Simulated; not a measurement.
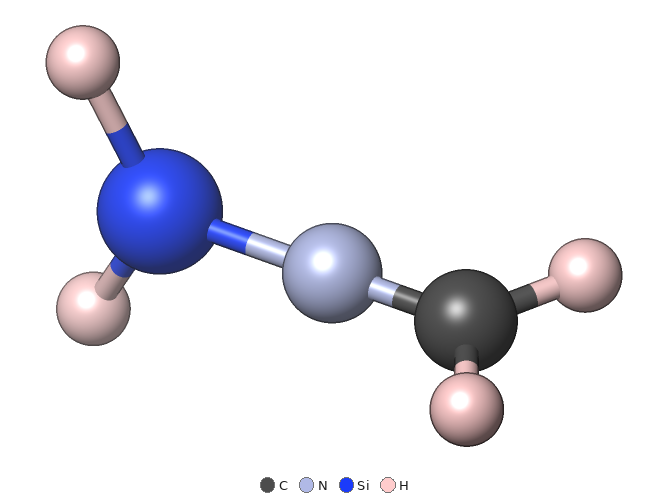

The species has charge +1 and is a spin singlet. The geometry was computed by an optimisation with PBE0-D4/def2-TZVP. No frequency run is at hand to confirm it as a minimum. Method: RKS B3LYP-D4/def2-TZVPP.

Computed properties:

The species is CH₄NSi⁺.
- dispersion correction: −14.7 kJ/mol

Run time: the B3LYP-D4/def2-TZVPP run behind this (7 atoms in its input) took 1.3 s (wall time) on 2 threads of Arm Neoverse V2. The host was shared with other jobs. The program was a development build.
